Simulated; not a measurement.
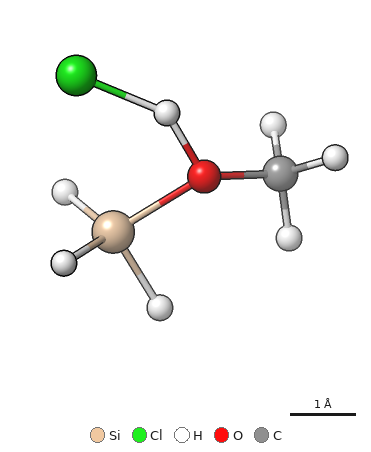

CH7ClOSi (started from a transition state, displaced along its imaginary mode), before the relaxation. A ball-and-stick model, seen at a tilt.

Method: RKS PBE0-D4/def2-TZVP.

Input
```yaml
crystal:
  periodic: [false, false, false]
  atoms:
    - {symbol: Si, position_ang: [-0.779723, 1.024853, -0.187790]}
    - {symbol: Cl, position_ang: [1.369110, 1.348329, -1.829970]}
    - {symbol: H, position_ang: [-1.409340, 0.663029, -1.479633]}
    - {symbol: H, position_ang: [-1.696381, 0.533785, 0.875298]}
    - {symbol: H, position_ang: [-0.508158, 2.455018, 0.092903]}
    - {symbol: H, position_ang: [1.221147, 0.337007, -0.668994]}
    - {symbol: O, position_ang: [0.520506, 0.014239, 0.244419]}
    - {symbol: C, position_ang: [0.352556, -1.347824, 0.655468]}
    - {symbol: H, position_ang: [0.246964, -2.000943, -0.217564]}
    - {symbol: H, position_ang: [1.229179, -1.633412, 1.238485]}
    - {symbol: H, position_ang: [-0.545860, -1.394181, 1.277478]}
basis:
  gaussian: {orbitals: def2-TZVP}
hamiltonian: {xc: pbe0, dispersion: d4}
relax: {f_tol: 0.005, max_steps: 200}
```

Launched with:
```bash
dft run in.yaml --threads 4 --pin off --events-out ev --progress --plain --max-ram 9574MiB
```

Question: Where does the relaxation end?

Answer: The energy falls by 15.1 kcal/mol in 29 accepted moves (31 points after the start). Largest force component: 0.88 eV/Å at the start, 0.0011 eV/Å at the end. The line search rejected the trial steps at points 7, 24 of the run, counted from 0. The forces were under the threshold at step 25 (counted from 0), but the run went on from there. The largest move after the best rigid fit is that of Cl2, 1.86 Å. By element the largest moves are Cl 1.86 Å, H 1.09 Å, Si 0.51 Å, O 0.45 Å, C 0.28 Å. Some distances before and after: Si1–Cl2 2.724 → 4.308 Å, Si1–H6 2.170 → 3.052 Å, H6–O7 1.196 → 1.759 Å, Cl2–H6 1.547 → 1.306 Å. Bonds break: H6–O7 (1.20 → 1.76 Å). Bond angles that change, for instance: H4–Si1–O7 95.4° → 109.9°, H3–Si1–H5 118.6° → 111.3°, H5–Si1–O7 112.6° → 105.7°. Among other motions, groups turn about O7–C8 by about 20°, Si1–O7 by about 20°.

Step by step:

```csv
step,"E − E(0), kcal/mol","largest force component, eV/Å",note
0,0.00,0.8809,
1,-2.30,0.6165,
2,-4.79,0.9302,
3,-7.72,1.1962,
4,-11.71,1.3052,
5,-12.51,1.4333,
6,-13.77,0.5108,
7,-12.54,1.1060,rejected
8,-14.08,0.3255,
9,-14.36,0.0587,
10,-14.44,0.0730,
11,-14.61,0.1269,
12,-14.65,0.2296,
13,-14.73,0.1308,
14,-14.83,0.0675,
16,-14.93,0.0652,
17,-14.98,0.0333,
18,-15.01,0.1117,
19,-15.04,0.0982,
20,-15.07,0.0699,
21,-15.08,0.0598,
22,-15.09,0.0535,
23,-15.10,0.0516,
24,-14.97,0.3839,rejected
25,-15.11,0.0048,
27,-15.11,0.0143,
28,-15.11,0.0071,
29,-15.11,0.0044,
30,-15.11,0.0027,
31,-15.11,0.0011,
```

The structure at the end:

```xyz
11

Si   -1.2568    0.8860   -0.0906
Cl    2.9675    1.0333   -0.9251
H    -2.2238    0.1574   -0.9535
H    -1.8146    0.9748    1.2846
H    -0.9575    2.2275   -0.6349
H     1.7509    0.7072   -0.5795
O     0.1910    0.0811   -0.0619
C     0.3039   -1.2535    0.4008
H    -0.3114   -1.9295   -0.2011
H     1.3483   -1.5541    0.3113
H     0.0024   -1.3303    1.4500
```

After the run, drawn alike:

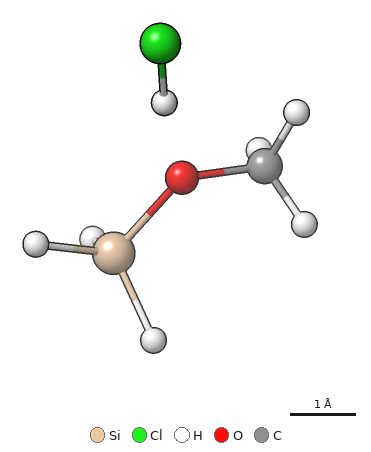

Cost: a run of the PBE0-D4/def2-TZVP calculation behind this (11 atoms in its input) needed 76 s (wall time) on 4 threads of Arm Neoverse V2. The host was shared, so the time is rough. The program was a development build.
